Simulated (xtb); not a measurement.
**Geometry relaxation, with input and output: BSiNH4 (part 1 of 2)**

- system: BSiNH4
- method: GFN2-xTB (xtb 6.7.1 later snapshot)

The geometry comes from this level: GFN2-xTB.

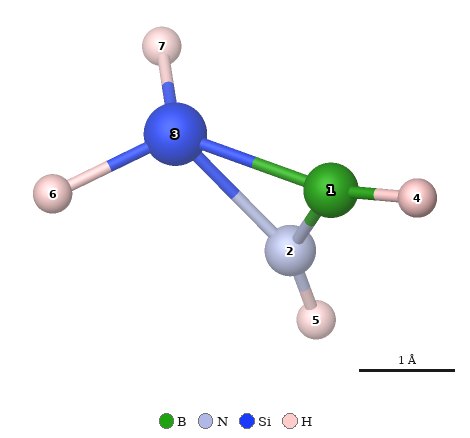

Fig. 1: The starting structure (ball-and-stick view, seen at a tilt; atoms are numbered from 1 in the order of the input).

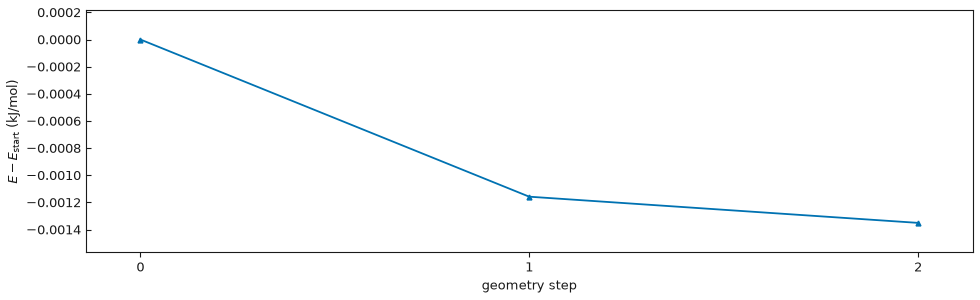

Fig. 2: Progress of the relaxation, step by step (steps are counted from 0). The atoms keep their places after the best rigid fit (all moves are under 0.005 Å). The energy falls by next to nothing (0.0 kJ/mol) in 2 geometry steps.

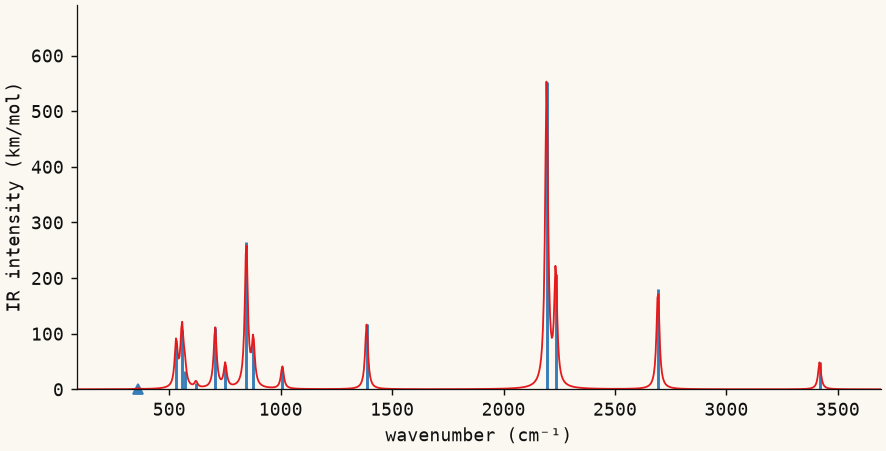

Fig. 3: Harmonic infrared spectrum, unscaled: sticks (degenerate modes added up, dark ones marked on the axis) with a Lorentzian envelope of 16 cm⁻¹ full width, scaled to the tallest stick. 15 modes from 361 to 3418 cm⁻¹, none imaginary. The strongest line is at 2193 cm⁻¹ (553 km/mol). All modes, in cm⁻¹ (km/mol): 361 (1.4), 531 (83), 557 (107), 569 (33), 620 (11.0), 706 (111), 751 (43), 846 (264), 877 (84), 1007 (41), 1385 (118), 2193 (553), 2234 (207), 2693 (180), 3418 (49).

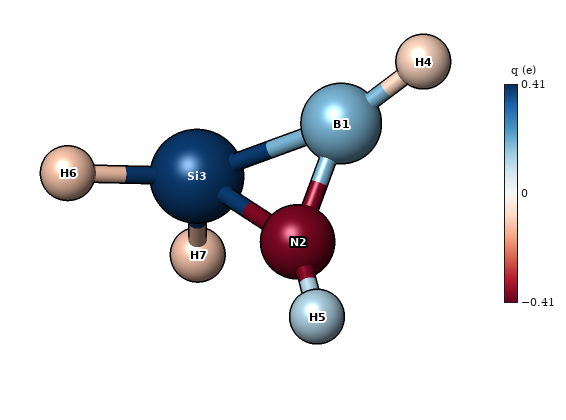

Fig. 4: Mulliken charges, as the colour of each atom (ball-and-stick view, seen at a tilt; atoms are numbered from 1 in the order of the input). By element: B +0.19, N −0.38, Si +0.39 and H −0.11 to +0.12 e.

The input that produced these results follows, with the program's output.

### Input (geom.xyz)
```
7

B     -0.98617    -0.54114    -0.25950
N      0.00145     0.22287    -0.83154
Si     0.42600     0.02523     0.89025
H     -1.96501    -1.04837    -0.62400
H      0.26024     0.62096    -1.71965
H      0.52409     1.33904     1.53676
H      1.73939    -0.61858     1.00769
```

Command:
```bash
xtb geom.xyz -u 0 --gfn 2 --ohess vtight | tee run.log
```

### Output
```
* xtb version 6.7.1
   ID    Z sym.   atoms
    1    5 B      1
    2    7 N      2
    3   14 Si     3
    4    1 H      4-7

           -------------------------------------------------
          |                Calculation Setup                |
           -------------------------------------------------

          program call               : xtb geom.xyz -u 0 --gfn 2 --ohess vtight
          coordinate file            : geom.xyz
          omp threads                :                     1

           -------------------------------------------------
          |                 G F N 2 - x T B                 |
           -------------------------------------------------

      * Hamiltonian:
        H0-scaling (s, p, d)           1.850000    2.230000    2.230000
        zeta-weighting                 0.500000
      * Dispersion:
        s8                             2.700000
        a1                             0.520000
        a2                             5.000000
        s9                             5.000000
      * Repulsion:
        kExp                           1.500000    1.000000
        rExp                           1.000000
      * Coulomb:
        alpha                          2.000000
        third order                    shell-resolved
        anisotropic                    true
        a3                             3.000000
        a5                             4.000000
        cn-shift                       1.200000
        cn-exp                         4.000000
        max-rad                        5.000000

          ...................................................
          :                      SETUP                      :
          :.................................................:
          :  # basis functions                  22          :
          :  # atomic orbitals                  21          :
          :  # shells                           11          :
          :  # electrons                        16          :
          :  max. iterations                   250          :
          :  Hamiltonian                  GFN2-xTB          :
          :  restarted?                      false          :
          :  GBSA solvation                  false          :
          :  PC potential                    false          :
          :  electronic temp.          300.0000000     K    :
          :  accuracy                    1.0000000          :
          :  -> integral cutoff          0.2500000E+02      :
          :  -> integral neglect         0.1000000E-07      :
          :  -> SCF convergence          0.1000000E-05 Eh   :
          :  -> wf. convergence          0.1000000E-03 e    :
          :  Broyden damping             0.4000000          :
          :  net charge                          0          :
          :  unpaired electrons                  0          :
          ...................................................

 iter      E             dE          RMSdq      gap      omega  full diag
   1     -7.8791256 -0.787913E+01  0.965E+00    3.76       0.0  T
   2     -7.9332920 -0.541664E-01  0.801E+00    3.22       1.0  T
   3     -7.9482050 -0.149130E-01  0.443E+00    3.71       1.0  T
   4     -7.9699045 -0.216995E-01  0.268E+00    3.47       1.0  T
   5     -8.0002880 -0.303835E-01  0.672E-01    3.77       1.0  T
   6     -8.0006120 -0.324026E-03  0.392E-01    3.74       1.0  T
   7     -8.0005797  0.322818E-04  0.206E-01    3.76       1.0  T
   8     -8.0006320 -0.522156E-04  0.111E-01    3.74       1.0  T
   9     -8.0006566 -0.246430E-04  0.271E-02    3.74       1.4  T
  10     -8.0006587 -0.214056E-05  0.934E-03    3.74       4.0  T
  11     -8.0006591 -0.391954E-06  0.185E-03    3.74      20.4  T
  12     -8.0006591 -0.179835E-07  0.810E-04    3.74      46.7  T
  13     -8.0006592 -0.237160E-08  0.181E-04    3.74     208.8  T

   *** convergence criteria satisfied after 13 iterations ***

         #    Occupation            Energy/Eh            Energy/eV
      -------------------------------------------------------------
         1        2.0000           -0.6993577             -19.0305
         2        2.0000           -0.5599713             -15.2376
         3        2.0000           -0.4940004             -13.4424
         4        2.0000           -0.4574651             -12.4483
         5        2.0000           -0.4255648             -11.5802
         6        2.0000           -0.4040061             -10.9936
         7        2.0000           -0.3913360             -10.6488
         8        2.0000           -0.3379967              -9.1974 (HOMO)
         9                         -0.2004423              -5.4543 (LUMO)
        10                         -0.1894884              -5.1562
        11                         -0.1261452              -3.4326
        12                         -0.1036621              -2.8208
        13                         -0.0867788              -2.3614
       ...                                ...                  ...
        21                          0.9821942              26.7269
      -------------------------------------------------------------
                  HL-Gap            0.1375544 Eh            3.7430 eV
             Fermi-level           -0.2692195 Eh           -7.3258 eV

 SCC (total)                   0 d,  0 h,  0 min,  0.003 sec
 SCC setup                      ...        0 min,  0.000 sec (  2.047%)
 Dispersion                     ...        0 min,  0.000 sec (  0.932%)
 classical contributions        ...        0 min,  0.000 sec (  0.210%)
 integral evaluation            ...        0 min,  0.000 sec ( 12.158%)
 iterations                     ...        0 min,  0.002 sec ( 62.837%)
 molecular gradient             ...        0 min,  0.001 sec ( 19.517%)
 printout                       ...        0 min,  0.000 sec (  1.875%)

         :::::::::::::::::::::::::::::::::::::::::::::::::::::
         ::                     SUMMARY                     ::
         :::::::::::::::::::::::::::::::::::::::::::::::::::::
         :: total energy              -7.903241493231 Eh    ::
         :: gradient norm              0.000493491251 Eh/a0 ::
         :: HOMO-LUMO gap              3.743046075585 eV    ::
         ::.................................................::
         :: SCC energy                -8.000658537828 Eh    ::
         :: -> isotropic ES            0.038459785530 Eh    ::
         :: -> anisotropic ES          0.002039088759 Eh    ::
         :: -> anisotropic XC          0.001691988413 Eh    ::
         :: -> dispersion             -0.003025280827 Eh    ::
         :: repulsion energy           0.097417044597 Eh    ::
         :: add. restraining           0.000000000000 Eh    ::
         :: total charge               0.000000000000 e     ::
         :::::::::::::::::::::::::::::::::::::::::::::::::::::

      -----------------------------------------------------------
     |                   =====================                   |
     |                        A N C O P T                        |
     |                   =====================                   |
     |               Approximate Normal Coordinate               |
     |                Rational Function Optimizer                |
      -----------------------------------------------------------

          ...................................................
          :                      SETUP                      :
          :.................................................:
          :   optimization level         verytight          :
          :   max. optcycles                   200          :
          :   ANC micro-cycles                  20          :
          :   degrees of freedom                15          :
          :.................................................:
          :   RF solver                   davidson          :
          :   write xtbopt.log                true          :
          :   linear?                        false          :
          :   energy convergence         0.1000000E-06 Eh   :
          :   grad. convergence          0.2000000E-03 Eh/α :
          :   maximum RF displ.          1.0000000          :
          :   Hlow (freq-cutoff)         0.1000000E-01      :
          :   Hmax (freq-cutoff)         5.0000000          :
          :   S6 in model hess.         20.0000000          :
          ...................................................

generating ANC from exact Hessian ...
Using Lindh-Hessian (1995)
 Shifting diagonal of input Hessian by    3.7758697690580172E-003
 Lowest  eigenvalues of input Hessian
    0.000000    0.000000    0.000000    0.000000    0.000000    0.000000
    0.010000    0.015209    0.021121    0.033672    0.052983    0.079715
    0.134785    0.179447    0.320166    0.475604    0.495970    0.586883
 Highest eigenvalues
    0.475604    0.495970    0.586883    1.004703    1.259964    1.912804

........................................................................
.............................. CYCLE    1 ..............................
........................................................................

 iter      E             dE          RMSdq      gap      omega  full diag
   1     -8.0006592 -0.800066E+01  0.101E-04    3.74       0.0  T
   2     -8.0006592 -0.726530E-12  0.806E-05    3.74     469.2  T
   3     -8.0006592 -0.437588E-10  0.326E-05    3.74    1159.0  T
     SCC iter.                  ...        0 min,  0.001 sec
     gradient                   ...        0 min,  0.001 sec
 * total energy  :    -7.9032415 Eh     change       -0.5853629E-10 Eh
   gradient norm :     0.0004939 Eh/α   predicted     0.0000000E+00 (-100.00%)
   displ. norm   :     0.0071026 α      lambda       -0.5211145E-06
   maximum displ.:     0.0063157 α      in ANC's #1, #2, #5, ...

........................................................................
.............................. CYCLE    2 ..............................
........................................................................

 iter      E             dE          RMSdq      gap      omega  full diag
   1     -8.0006513 -0.800065E+01  0.223E-02    3.74       0.0  T
   2     -8.0006513 -0.853862E-08  0.148E-02    3.74       2.6  T
   3     -8.0006513  0.184714E-07  0.241E-03    3.74      15.7  T
   4     -8.0006513 -0.202352E-07  0.129E-03    3.74      29.2  T
   5     -8.0006513 -0.284593E-08  0.708E-04    3.74      53.4  T
   6     -8.0006513 -0.103333E-08  0.194E-04    3.74     194.9  T
     SCC iter.                  ...        0 min,  0.001 sec
     gradient                   ...        0 min,  0.001 sec
 * total energy  :    -7.9032420 Eh     change       -0.4570239E-06 Eh
   gradient norm :     0.0001819 Eh/α   predicted    -0.2611358E-06 ( -42.86%)
   displ. norm   :     0.0020837 α      lambda       -0.1213735E-06
   maximum displ.:     0.0011907 α      in ANC's #5, #2, #6, ...

........................................................................
.............................. CYCLE    3 ..............................
........................................................................

 iter      E             dE          RMSdq      gap      omega  full diag
   1     -8.0006569 -0.800066E+01  0.833E-03    3.74       0.0  T
   2     -8.0006569 -0.876609E-09  0.554E-03    3.74       6.8  T
   3     -8.0006568  0.667102E-07  0.325E-03    3.74      11.6  T
   4     -8.0006569 -0.729908E-07  0.667E-04    3.74      56.6  T
   5     -8.0006569  0.651426E-10  0.272E-04    3.74     139.1  T
     SCC iter.                  ...        0 min,  0.000 sec
     gradient                   ...        0 min,  0.001 sec
 * total energy  :    -7.9032420 Eh     change       -0.7366854E-07 Eh
   gradient norm :     0.0000959 Eh/α   predicted    -0.5999174E-07 ( -18.57%)
   displ. norm   :     0.0015822 α      lambda       -0.4129128E-07
   maximum displ.:     0.0009491 α      in ANC's #2, #3, #1, ...

   *** GEOMETRY OPTIMIZATION CONVERGED AFTER 3 ITERATIONS ***

------------------------------------------------------------------------
 total energy gain   :        -0.0000005 Eh       -0.0003 kcal/mol
 total RMSD          :         0.0030358 a0        0.0016 Å
 total power (kW/mol):        -0.0004645 (step)   -0.2651 (real)
------------------------------------------------------------------------

 ANCopt (total)                0 d,  0 h,  0 min,  0.005 sec
 optimizer setup                ...        0 min,  0.000 sec (  1.317%)
 model hessian                  ...        0 min,  0.000 sec (  2.894%)
 ANC generation                 ...        0 min,  0.000 sec (  1.288%)
 coordinate transformation      ...        0 min,  0.000 sec (  0.313%)
 single point calculation       ...        0 min,  0.004 sec ( 84.874%)
 optimization log               ...        0 min,  0.000 sec (  2.934%)
 hessian update                 ...        0 min,  0.000 sec (  0.170%)
 rational function              ...        0 min,  0.000 sec (  3.982%)

================
 final structure:
================
7
 xtb: 6.7.1
B           -0.98645436797295       -0.54124651264584       -0.25905883807433
N            0.00065222684227        0.22373819169157       -0.83087503323966
Si           0.42637362964802        0.02535750479677        0.88975962052582
H           -1.96418395430901       -1.04950013167356       -0.62504849240056
H            0.25930483686506        0.62200679726144       -1.71921265723773
H            0.52533216231912        1.33968786084270        1.53501516984287
H            1.73896546660749       -0.62003371027309        1.00943023058359

 Bond Distances (Angstroems)
 ---------------------------
B1-N2=1.3735         B1-Si3=1.9071        B1-H4=1.1611         N2-B1=1.3735         N2-Si3=1.7836        N2-H5=1.0073
Si3-B1=1.9071        Si3-N2=1.7836        Si3-H6=1.4675        Si3-H7=1.4676        H4-B1=1.1611         H5-N2=1.0073
H6-Si3=1.4675        H7-Si3=1.4676
 B  H  Rav=1.1611 sigma=0.0000  Rmin=1.1611  Rmax=1.1611     1
 N  H  Rav=1.0073 sigma=0.0000  Rmin=1.0073  Rmax=1.0073     1
 N  B  Rav=1.3735 sigma=0.0000  Rmin=1.3735  Rmax=1.3735     1
 Si H  Rav=1.4675 sigma=0.0000  Rmin=1.4675  Rmax=1.4676     2
 Si B  Rav=1.9071 sigma=0.0000  Rmin=1.9071  Rmax=1.9071     1
 Si N  Rav=1.7836 sigma=0.0000  Rmin=1.7836  Rmax=1.7836     1

 selected bond angles (degree)
 --------------------
Si3-B1-N2= 63.44               H4-B1-N2=135.87                H4-B1-Si3=160.69               Si3-N2-B1= 73.02
H5-N2-B1=140.52                H5-N2-Si3=146.46               N2-Si3-B1= 43.54               H6-Si3-B1=125.52
H6-Si3-N2=109.92               H7-Si3-B1=125.53               H7-Si3-N2=109.94               H7-Si3-H6=107.32
```

Time and hardware: the xtb run behind this (7 atoms in its input) took 0.099 s on one thread of Arm Neoverse V1. The host was shared with other jobs.
